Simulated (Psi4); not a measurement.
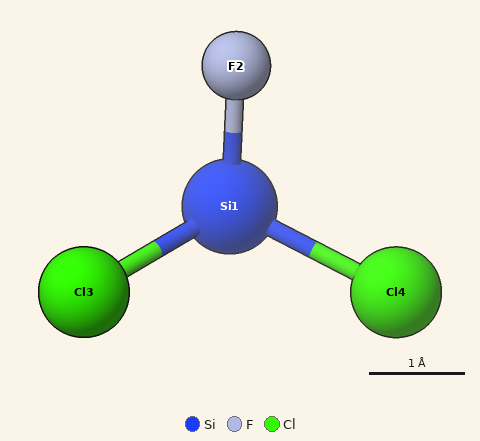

Figure 1. The structure as given in the input (ball-and-stick view, seen at a tilt; atoms are numbered from 1 in the order of the input).

SiCl2F: geometry relaxation (part 1 of 4)

System: SiCl2F, multiplicity 2.
Method: r2SCAN/def2-SVP, UKS, dispersion D4 (Psi4 1.11).

## The input (job.py)
```python
import psi4

psi4.set_memory(1600000000)
psi4.set_num_threads(1)
psi4.set_output_file('output.dat', False)

with open('cl2fsi.xyz') as f:
    atoms = ''.join(f.readlines()[2:])
mol = psi4.geometry('0 2\n' + atoms + 'symmetry c1')

psi4.set_options(dict(reference='uks', geom_maxiter=50))

energy_value = psi4.optimize("r2scan-d4/def2-SVP", molecule=mol)
print('E =', round(energy_value, 9))
print(mol.to_string(dtype='xyz', units='Angstrom'))
```

## File cl2fsi.xyz
```
4
Cl2FSi
Si     0.219500     0.013400    -0.247400
F      1.583200    -0.726700     0.044400
Cl    -0.921300    -1.272900    -1.319600
Cl     0.618000     1.683900    -1.294500
```

Run as:
```bash
python job.py
```

## What the program printed
```
Psi4 1.11 release

gradient() will perform analytic gradient computation.

   => Loading Basis Set <=

    Name: DEF2-SVP
    Role: ORBITAL
    Keyword: BASIS

   => R2SCAN-D4(BJ,EEQ)ATM: Empirical Dispersion <=

        a1 =       0.515592
        a2 =       5.773429
       alp =      16.000000
        s6 =       1.000000
        s8 =       0.601875
        s9 =       1.000000
        ga =       3.000000
        gc =       2.000000
        wf =       6.000000

         ---------------------------------------------------------
                                   SCF
                              UKS Reference
                        1 Threads,   1525 MiB Core
         ---------------------------------------------------------

  ==> Geometry <==

    Molecular point group: c1
    Full point group: C1

    Geometry (in Angstrom), charge = 0, multiplicity = 2:

       Center              X                  Y                   Z               Mass
    ------------   -----------------  -----------------  -----------------  -----------------
         SI           0.000421312754     0.005351712749     0.586468013683    27.976926534650
         F            1.364121312754    -0.734748287251     0.878268013683    18.998403162730
         CL          -1.140378687246    -1.280948287251    -0.485731986317    34.968852682000
         CL           0.398921312754     1.675851712749    -0.460631986317    34.968852682000

  Running in c1 symmetry.

  Rotational constants: A =      0.17223  B =      0.08324  C =      0.05936 [cm^-1]
  Rotational constants: A =   5163.45335  B =   2495.44392  C =   1779.67327 [MHz]
  Nuclear repulsion =  268.476858823026191

  Charge       = 0
  Multiplicity = 2
  Electrons    = 57
  Nalpha       = 29
  Nbeta        = 28

  ==> Algorithm <==

  SCF Algorithm Type is DF.
  DIIS enabled.
  MOM disabled.
  Fractional occupation disabled.
  Guess Type is SAD.
  Energy threshold   = 1.00e-08
  Density threshold  = 1.00e-08
  Integral threshold = 1.00e-12

  ==> Primary Basis <==

  Basis Set: DEF2-SVP
    Blend: DEF2-SVP
    Number of shells: 30
    Number of basis functions: 68
    Number of Cartesian functions: 72
    Spherical Harmonics?: true
    Max angular momentum: 2

  ==> DFT Potential <==

   => LibXC <=

    Version 7.1.2

   => Composite Functional: R2SCAN-D4BJEEQATM <=

    r2SCAN Meta-GGA XC Functional  (0.1021/acs.jpclett.0c02405)

    Deriv               =              1
    GGA                 =           TRUE
    Meta                =           TRUE

    Exchange Hybrid     =          FALSE
    MP2 Hybrid          =          FALSE

   => Exchange Functionals <=

    1.0000   XC_MGGA_X_R2SCAN

   => Correlation Functionals <=

    1.0000   XC_MGGA_C_R2SCAN

   => LibXC Density Thresholds  <==

    XC_MGGA_C_R2SCAN:  1.00E-15
    XC_MGGA_X_R2SCAN:  1.00E-11

   => Molecular Quadrature <=

    Radial Scheme          =       TREUTLER
    Pruning Scheme         =           NONE
    Nuclear Scheme         =       TREUTLER

    Blocking Scheme        =         OCTREE
    BS radius alpha        =              1
    Pruning alpha          =              1
    Radial Points          =             75
    Spherical Points       =            302
    Total Points           =          84790
    Total Blocks           =            702
    Max Points             =            256
    Max Functions          =             65
    Weights Tolerance      =       1.00E-15

   => Loading Basis Set <=

    Name: (DEF2-SVP AUX)
    Role: JKFIT
    Keyword: DF_BASIS_SCF

  ==> Integral Setup <==

  DFHelper Memory: AOs need 0.018 GiB; user supplied 0.811 GiB.
  SCF_SUBTYPE=INCORE selected. In-core MEM_DF algorithm will be used.
  Using in-core AOs.

  ==> MemDFJK: Density-Fitted J/K Matrices <==

    J tasked:                   Yes
    K tasked:                    No
    wK tasked:                   No
    Memory [MiB]:               830
    Algorithm:                 Core
    Schwarz Cutoff:           1E-12
    Mask sparsity (%):       3.0277
    Fitting Condition:        1E-10

   => Auxiliary Basis Set <=

  Basis Set: (DEF2-SVP AUX)
    Blend: DEF2-UNIVERSAL-JKFIT
    Number of shells: 139
    Number of basis functions: 461
    Number of Cartesian functions: 558
    Spherical Harmonics?: true
    Max angular momentum: 4

  Cached 100.0% of DFT collocation blocks in 0.306 [GiB].

  Minimum eigenvalue in the overlap matrix is 2.0966700294E-02.
  Reciprocal condition number of the overlap matrix is 6.2242134423E-03.
    Using symmetric orthogonalization.

  ==> Pre-Iterations <==

  SCF Guess: Superposition of Atomic Densities via on-the-fly atomic UHF (no occupation information).

   -------------------------
    Irrep   Nso     Nmo
   -------------------------
     A         68      68
   -------------------------
    Total      68      68
   -------------------------

  ==> Iterations <==

                           Total Energy        Delta E     RMS |[F,P]|

   @DF-UKS iter SAD: -1309.19454595220395   -1.30919e+03   0.00000e+00
   @DF-UKS iter   1: -1309.20054220195721   -5.99625e-03   6.08072e-03 ADIIS/DIIS
   @DF-UKS iter   2: -1309.10975074779935    9.07915e-02   9.90540e-03 ADIIS/DIIS
   @DF-UKS iter   3: -1309.25936376934237   -1.49613e-01   1.46901e-03 ADIIS/DIIS
   @DF-UKS iter   4: -1309.26367428875801   -4.31052e-03   1.80779e-04 ADIIS/DIIS
   @DF-UKS iter   5: -1309.26374748085846   -7.31921e-05   6.51975e-05 DIIS
   @DF-UKS iter   6: -1309.26375732341080   -9.84255e-06   3.43113e-05 DIIS
   @DF-UKS iter   7: -1309.26376064872329   -3.32531e-06   4.58757e-06 DIIS
   @DF-UKS iter   8: -1309.26376071469076   -6.59675e-08   1.68076e-06 DIIS
   @DF-UKS iter   9: -1309.26376072260746   -7.91670e-09   4.30799e-07 DIIS
   @DF-UKS iter  10: -1309.26376072310063   -4.93174e-10   2.25829e-07 DIIS
   @DF-UKS iter  11: -1309.26376072324388   -1.43245e-10   6.24591e-08 DIIS
   @DF-UKS iter  12: -1309.26376072325456   -1.06866e-11   8.23364e-09 DIIS
  Energy and wave function converged.

  ==> Post-Iterations <==

   Electrons on quadrature grid:
      Nalpha   =   28.9999741328 ; deviation = -2.587e-05
      Nbeta    =   27.9999743752 ; deviation = -2.562e-05
      Ntotal   =   56.9999485080 ; deviation = -5.149e-05

   @Spin Contamination Metric:   2.174663768E-03
   @S^2 Expected:                7.500000000E-01
   @S^2 Observed:                7.521746638E-01
   @S   Expected:                5.000000000E-01
   @S   Observed:                5.000000000E-01

    Orbital Energies [Eh]
    ---------------------

    Alpha Occupied:

       1A   -101.192510     2A   -101.189127     3A    -65.932414
       4A    -24.514690     5A     -9.394280     6A     -9.390606
       7A     -7.142966     8A     -7.139363     9A     -7.136200
      10A     -7.135742    11A     -7.132548    12A     -7.132047
      13A     -5.316053    14A     -3.661915    15A     -3.661440
      16A     -3.661342    17A     -1.159677    18A     -0.831028
      19A     -0.807403    20A     -0.530282    21A     -0.451204
      22A     -0.443318    23A     -0.432938    24A     -0.387913
      25A     -0.355643    26A     -0.341062    27A     -0.325884
      28A     -0.315802    29A     -0.229270

    Alpha Virtual:

      30A     -0.001576    31A      0.021848    32A      0.028417
      33A      0.130114    34A      0.274439    35A      0.327138
      36A      0.341128    37A      0.351561    38A      0.370809
      39A      0.445985    40A      0.484984    41A      0.572007
      42A      0.601167    43A      0.655588    44A      0.710347
      45A      0.717458    46A      0.719173    47A      0.721597
      48A      0.724007    49A      0.778563    50A      0.794689
      51A      0.798103    52A      0.901861    53A      0.934965
      54A      0.951293    55A      0.968220    56A      0.972345
      57A      1.025828    58A      1.228343    59A      1.238196
      60A      1.258670    61A      1.344728    62A      1.366903
      63A      1.681277    64A      3.028001    65A      3.029561
      66A      3.112335    67A      3.124254    68A      3.523379

    Beta Occupied:

       1A   -101.191373     2A   -101.187998     3A    -65.929098
       4A    -24.511859     5A     -9.393645     6A     -9.389980
       7A     -7.141036     8A     -7.137439     9A     -7.135155
      10A     -7.134995    11A     -7.131472    12A     -7.131364
      13A     -5.312855    14A     -3.658301    15A     -3.657850
      16A     -3.654351    17A     -1.154907    18A     -0.825490
      19A     -0.801910    20A     -0.519056    21A     -0.443777
      22A     -0.439664    23A     -0.421777    24A     -0.382326
      25A     -0.347807    26A     -0.337660    27A     -0.322101
      28A     -0.313287

    Beta Virtual:

      29A     -0.132339    30A      0.027448    31A      0.037701
      32A      0.059666    33A      0.145650    34A      0.283117
      35A      0.350986    36A      0.371224    37A      0.381392
      38A      0.399387    39A      0.492124    40A      0.501002
      41A      0.587211    42A      0.616383    43A      0.665365
      44A      0.717270    45A      0.722297    46A      0.727268
      47A      0.729099    48A      0.730558    49A      0.791085
      50A      0.804491    51A      0.805652    52A      0.913182
      53A      0.948046    54A      0.954975    55A      0.981797
      56A      0.982487    57A      1.037594    58A      1.232203
      59A      1.249539    60A      1.264951    61A      1.353411
      62A      1.373854    63A      1.688957    64A      3.033121
      65A      3.034650    66A      3.122944    67A      3.130046
      68A      3.533309

    Final Occupation by Irrep:
              A
    DOCC [    28 ]
    SOCC [     1 ]
    NA   [    29 ]
    NB   [    28 ]

  @DF-UKS Final Energy: -1309.26376072325456

   => Energetics <=

    Nuclear Repulsion Energy =            268.4768588230261912
    One-Electron Energy =               -2345.3287838241903955
    Two-Electron Energy =                 855.4664127316370923
    DFT Exchange-Correlation Energy =     -87.8772366737961477
    Empirical Dispersion Energy =          -0.0010117799313965
    VV10 Nonlocal Energy =                  0.0000000000000000
    Total Energy =                      -1309.2637607232545633

  UHF NO Occupations:
  HONO-2 :   27  A 1.9998651
  HONO-1 :   28  A 1.9992617
  HONO-0 :   29  A 1.0000000
  LUNO+0 :   30  A 0.0007383
  LUNO+1 :   31  A 0.0001349
  LUNO+2 :   32  A 0.0001234
  LUNO+3 :   33  A 0.0000262

Computation Completed

Properties will be evaluated at   0.000000,   0.000000,   0.000000 [a0]

Properties computed using the SCF density matrix

 Multipole Moments:

 ------------------------------------------------------------------------------------
     Multipole            Electronic (a.u.)      Nuclear  (a.u.)        Total (a.u.)
 ------------------------------------------------------------------------------------

 L = 1.  Multiply by 2.5417464519 to convert [e a0] to [Debye]
 Dipole X            :          0.4063219           -0.6080858           -0.2017640
 Dipole Y            :         -0.1746934            0.3317369            0.1570435
 Dipole Z            :          0.1639315            0.0506008            0.2145323
 Magnitude           :                                                    0.3337596

 ------------------------------------------------------------------------------------

	total time  =          7 seconds =       0.12 minutes

         ------------------------------------------------------------
                                   SCF GRAD
         ------------------------------------------------------------

  ==> Geometry <==

    Molecular point group: c1
    Full point group: C1

    Geometry (in Angstrom), charge = 0, multiplicity = 2:

       Center              X                  Y                   Z               Mass
    ------------   -----------------  -----------------  -----------------  -----------------
         SI           0.000421312754     0.005351712749     0.586468013683    27.976926534650
         F            1.364121312754    -0.734748287251     0.878268013683    18.998403162730
         CL          -1.140378687246    -1.280948287251    -0.485731986317    34.968852682000
         CL           0.398921312754     1.675851712749    -0.460631986317    34.968852682000

  Nuclear repulsion =  268.476858823026191

  ==> Basis Set <==

  Basis Set: DEF2-SVP
    Blend: DEF2-SVP
    Number of shells: 30
    Number of basis functions: 68
    Number of Cartesian functions: 72
    Spherical Harmonics?: true
    Max angular momentum: 2

  ==> DFJKGrad: Density-Fitted SCF Gradients <==

    Gradient:                    1
    J tasked:                  Yes
    K tasked:                   No
    wK tasked:                  No
    Integrals threads:           1
    Memory [MiB]:             1144
    Schwarz Cutoff:          1E-12
    Fitting Condition:       1E-10

   => Auxiliary Basis Set <=

  Basis Set: (DEF2-SVP AUX)
    Blend: DEF2-UNIVERSAL-JKFIT
    Number of shells: 139
    Number of basis functions: 461
    Number of Cartesian functions: 558
    Spherical Harmonics?: true
    Max angular momentum: 4

   => Molecular Quadrature <=

    Radial Scheme          =       TREUTLER
    Pruning Scheme         =           NONE
    Nuclear Scheme         =       TREUTLER

    Blocking Scheme        =         OCTREE
    BS radius alpha        =              1
    Pruning alpha          =              1
    Radial Points          =             75
    Spherical Points       =            302
    Total Points           =          84790
    Total Blocks           =            702
    Max Points             =            256
    Max Functions          =             65
    Weights Tolerance      =       1.00E-15

  -Total Gradient:
     Atom            X                  Y                   Z
    ------   -----------------  -----------------  -----------------
       1        0.021446073366    -0.004807268422    -0.012376934678
       2       -0.027827614265     0.013827637711    -0.006324657071
       3        0.009282721093     0.008479688985     0.008344990962
       4       -0.003790434177    -0.016834715267     0.011011768945

	total time  =          1 seconds =       0.02 minutes

    			-----------------------------------------

    			 OPTKING 3.0: for geometry optimizations

    			        with contributions from

    			-----------------------------------------

	                            ===> Fragment 1 <==

	 Z (Atomic Numbers)          Masses                          Geom
	      14.000000            27.976927          0.00079617  0.01011327  1.10826393
	       9.000000            18.998403          2.57781568 -1.38847303  1.65968601
	      17.000000            34.968853         -2.15500340 -2.42064144 -0.91790042
	      17.000000            34.968853          0.75385203  3.16690076 -0.87046830

	 - Coordinate -           - BOHR/RAD -       - ANG/DEG -
	 R(1,2)           =         2.983478           1.578788
	 R(1,3)           =         3.829018           2.026229
	 R(1,4)           =         3.801024           2.011415
	 B(2,1,3)         =         1.861393         106.649960
	 B(2,1,4)         =         1.890633         108.325319
	 B(3,1,4)         =         1.942607         111.303167
	 O(2,1,3,4)       =         1.008889          57.805105
	 O(3,1,2,4)       =        -0.980072         -56.153975
	 O(4,1,2,3)       =         0.966532          55.378224

	        --- Internal Coordinate Step in ANG or DEG, aJ/ANG or AJ/DEG ---
	-------------------------------------------------------------------------------
	           Coordinate      Previous         Force          Change          New
	           ----------      --------        ------          ------        ------
	               R(1,2)       1.57879        0.25832        0.02967       1.60846
	               R(1,3)       2.02623        0.12351        0.02469       2.05092
	               R(1,4)       2.01142        0.16900        0.03222       2.04363
	             B(2,1,3)     106.64996        0.00023        0.91350     107.56346
	             B(2,1,4)     108.32532       -0.00003        0.01878     108.34410
	             B(3,1,4)     111.30317       -0.00015       -0.46884     110.83433
	           O(2,1,3,4)      57.80510       -0.00013       -0.70157      57.10353
	           O(3,1,2,4)     -56.15398        0.00005        0.38624     -55.76774
	           O(4,1,2,3)      55.37822        0.00007        0.02032      55.39855
	-------------------------------------------------------------------------------

	                                 ==> Convergence Check <==

	Measures of convergence in internal coordinates in au.

	Criteria marked as inactive (o), active & met (*), and active & unmet ( ).

	----------------------------------------------------------------------------------------------~
	   Step    Total Energy     Delta E     Max Force     RMS Force      Max Disp      RMS Disp   ~
	----------------------------------------------------------------------------------------------~
	  Convergence Criteria     1.00e-06 *    3.00e-04 *             o    1.20e-03 *             o~
	----------------------------------------------------------------------------------------------~
	     1   -1309.26376072   -1.31e+03      3.14e-02      1.35e-02 o    6.09e-02      3.26e-02 o  ~
	----------------------------------------------------------------------------------------------

Next Geometry in Ang
	Fragment 1 (Ang)

	   Si  -0.0010044317  -0.0000153811   0.5921496202
	    F   1.3921194436  -0.7436707689   0.8976175835
	   Cl  -1.1645425123  -1.2892699131  -0.4988470134
	   Cl   0.3965127514   1.6984629140  -0.4725481355

    Structure for next step:
    Molecular point group: c1
    Full point group: C1

    Geometry (in Angstrom), charge = 0, multiplicity = 2:

    SI           0.002734877955    -0.001555178301     0.595132578469
    F            1.395858753228    -0.745210566083     0.900600541687
    CL          -1.160803202728    -1.290809710289    -0.495864055208
    CL           0.400252061015     1.696923116804    -0.469565177280
```

Cost: the Psi4 run behind this (4 atoms in its input) took 31 s on one thread of Intel Xeon Platinum 8488C (Sapphire Rapids). The host was shared, so the time is rough.
